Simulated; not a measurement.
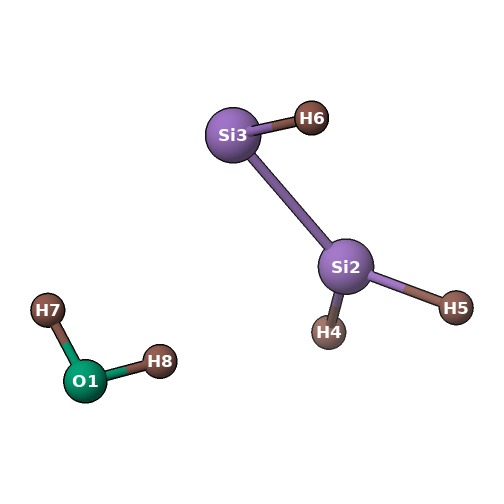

State: charge −1, singlet. The computed structure is the end point of a PBE0-D4/def2-TZVPD optimisation. No frequency run is at hand to confirm it as a minimum.

Estimate the angles H7–O1–H8, Si3–Si2–H4, Si3–Si2–H5, H4–Si2–H5, Si2–Si3–H6.

| angle | degrees |
| --- | --- |
| H7–O1–H8 | 100.0 |
| Si3–Si2–H4 | 124.8 |
| Si3–Si2–H5 | 130.2 |
| H4–Si2–H5 | 105.0 |
| Si2–Si3–H6 | 89.0 |

Time and hardware: a run of the PBE0-D4/def2-TZVPD calculation behind this (8 atoms in its input) took 71 s of wall time on 2 threads of Arm Neoverse V2. The host was shared, and the program was a development build.
